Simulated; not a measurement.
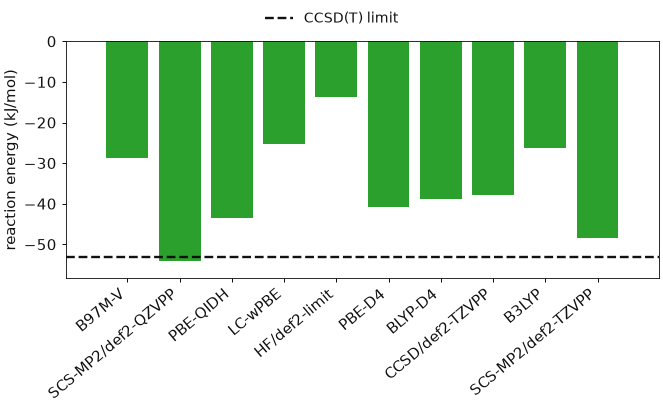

Electronic reaction energy of C₂H₃F₂I (FCC(F)I) + HI (I) → C₂H₃FI₂ (FC(I)CI) + HF (F) (SMILES in brackets) at several levels (functionals in def2-TZVPP unless a basis is named), isolated molecules at PBE0-D4 triple-zeta geometries, minima by their frequencies, no zero-point or thermal terms. The line is frozen-core CCSD(T) at the basis limit (MP2 extrapolated from triple and quadruple zeta, plus CCSD(T) less MP2 in a smaller set). PBE-QIDH holds a correlation term that converges slowly with the basis, so part of the distance to the limit is basis error. No dispersion term is added to PBE-QIDH, LC-wPBE and B3LYP. The distance of SCS-MP2/def2-QZVPP, CCSD/def2-TZVPP and SCS-MP2/def2-TZVPP to the limit includes basis error. Core potentials past Kr. The limit lies 10.0 kJ/mol from CCSD(T)/def2-TZVPP, so the line itself is uncertain by a part of that.

Question: Which level comes closest to the line (CCSD(T) limit), and which misses most?

Answer: Closest SCS-MP2/def2-QZVPP (−54.0 kJ/mol), against −53.1 kJ/mol; farthest HF/def2-limit (−13.6 kJ/mol).

Question: Give the values.

Answer:
```csv
level,kJ/mol,less CCSD(T) limit
B97M-V,−28.7,24.3
SCS-MP2/def2-QZVPP,−54.0,−0.9
PBE-QIDH,−43.6,9.5
LC-wPBE,−25.3,27.8
HF/def2-limit,−13.6,39.5
PBE-D4,−40.7,12.4
BLYP-D4,−38.8,14.3
CCSD/def2-TZVPP,−37.8,15.3
B3LYP,−26.2,26.8
SCS-MP2/def2-TZVPP,−48.4,4.7
CCSD(T) limit,−53.1,0.0
```

Known limits of this run: outer-core shells are correlated without core-valence functions, which makes the correlated values less sure; spin-orbit coupling is left out, and with I it can shift these values; one conformer of each flexible molecule.
